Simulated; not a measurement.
# BFH$_{2}$SSe: what the fields show

The calculation's input:

```
crystal:
  periodic: [false, false, false]
  atoms:
    - {symbol: B, position_ang: [-0.092329, -0.618641, 0.424460]}
    - {symbol: F, position_ang: [0.398401, -0.410665, -0.794358]}
    - {symbol: S, position_ang: [-1.825118, -1.095473, 0.651466]}
    - {symbol: Se, position_ang: [1.136970, -0.385615, 1.930010]}
    - {symbol: H, position_ang: [0.131999, -0.718834, 2.956398]}
    - {symbol: H, position_ang: [-2.131646, -1.093998, -0.667694]}
basis:
  gaussian:
    orbitals: def2-TZVPD
total_charge: 0
hamiltonian:
  xc: {name: PBE0}
output:
  forces: true
  orbitals: {seedname: orbitals}
```

Run with:

```sh
dft run input.yaml --threads 2 --pin off --max-ram 4350MiB --events-out events.jsonl --progress --plain --runs-dir runs
```

Geometry: B3LYP-D3(BJ)/def2-SVP.

Level of theory: isolated molecule in a Gaussian basis; Kohn-Sham density functional theory, functional PBE0.

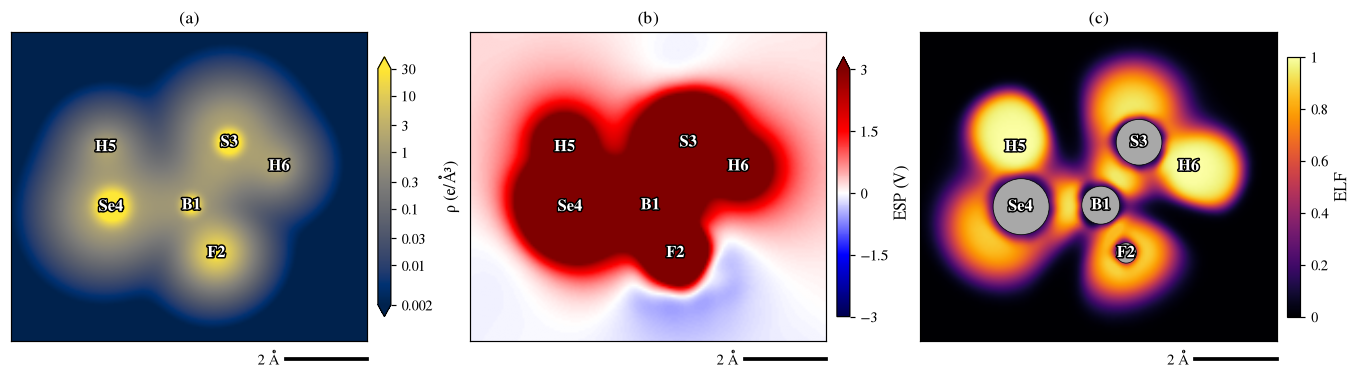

Figure 1. (a) electron density; (b) electrostatic potential; (c) electron localisation function on the molecular plane. Grey discs cover the atomic cores in the ELF map.

**What do the fields say about this system?**

Atoms in the plane: B, F, S, Se and H.
B–F (1.33 Å): the density is about 2.2 e/Å³ at the midpoint; the ELF peaks at about 0.85 between the atoms: a shared but strongly polarised pair.
B–S (1.81 Å): the density is about 1.2 e/Å³ at the midpoint; the ELF peaks at about 0.95 between the atoms: a covalent bond.
B–Se (1.96 Å): ρ at the midpoint is about 1 e/Å³; the ELF peaks at about 0.95 between the atoms (a covalent bond).
S–H (1.35 Å): ρ is about 1.5 e/Å³ halfway; the ELF climbs to about 1 towards the hydrogen, as it does in any bond to H.
Se–H (1.47 Å): ρ is about 1.3 e/Å³ halfway; the ELF climbs to about 1 towards the hydrogen.
The ELF also peaks beside F2, Se4 and S3, away from the bonds: lone-pair regions.
In this plane, outside the dense part of the molecule, the potential is most negative (−0.6 V) near F2.

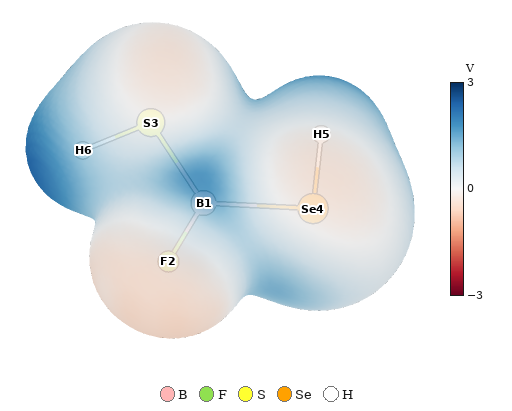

Figure 2. The molecular electrostatic potential painted on the density surface at 0.004 e/bohr³, seen at a tilt; the colour scale runs from red (negative) to blue (positive).

**Where is the surface potential most negative and most positive?**

The most negative region (about −0.5 V) lies over F2, the most positive (about +2.3 V) over H6.

**How polar is the molecule by this calculation?**

Its dipole moment is 0.87 D.

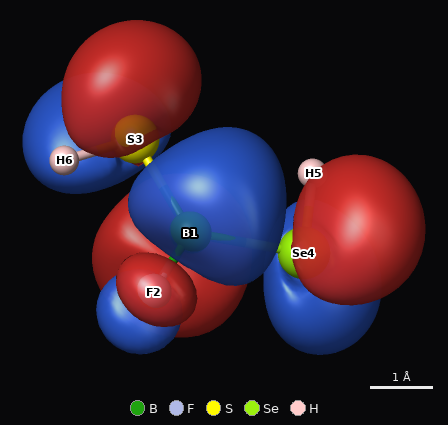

Figure 3. The LUMO at ±0.06 Å⁻³ᐟ² (blue and red are the two phases), seen at a tilt.

**Where does this orbital lie, and at what energy?**

Its weight (Hirshfeld) is mainly on B1 (about 45 %), S3 (about 20 %), Se4 (about 20 %) and F2 (about 10 %); it changes sign across the molecular plane (π type); π-antibonding (a node) across B1–S3 and B1–Se4. Its energy is −0.66 eV.

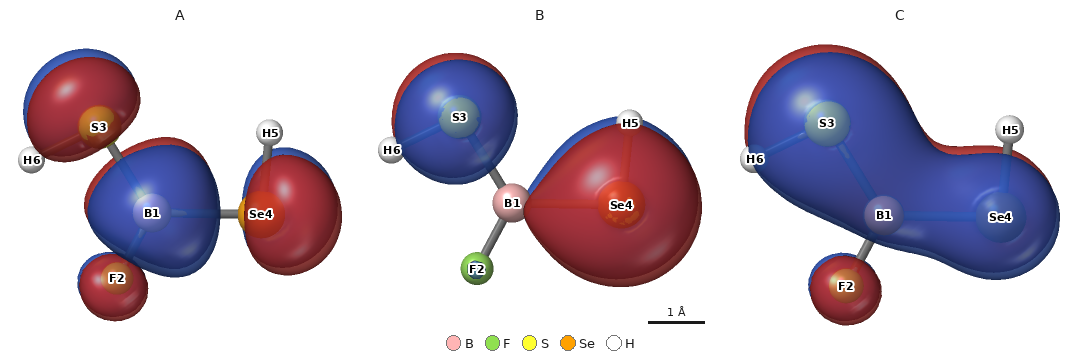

Figure 4. Three frontier orbitals at ±0.08 Å⁻³ᐟ² (blue and red are the two phases), in no order.

**Order the three orbitals by energy and name them.**

C is the HOMO−1 (−8.66 eV). Its weight (Hirshfeld) is mainly on S3 (about 60 %), Se4 (about 20 %) and B1 (about 15 %); it changes sign across the molecular plane (π type); π-bonding across B1–Se4. B is the HOMO (−7.42 eV). Its weight (Hirshfeld) is mainly on Se4 (about 65 %) and S3 (about 25 %); it changes sign across the molecular plane (π type). A is the LUMO (−0.66 eV). Its weight (Hirshfeld) is mainly on B1 (about 45 %), S3 (about 20 %), Se4 (about 20 %) and F2 (about 10 %); it changes sign across the molecular plane (π type); π-antibonding (a node) across B1–S3 and B1–Se4.

**What is the HOMO–LUMO gap?**

6.76 eV between the orbital energies.

The run behind this (6 atoms in its input) needed 9 s on 2 threads of Intel Xeon at 2.5 GHz (Skylake/Cascade Lake). The host was shared, so the time is rough. The program was a development build.
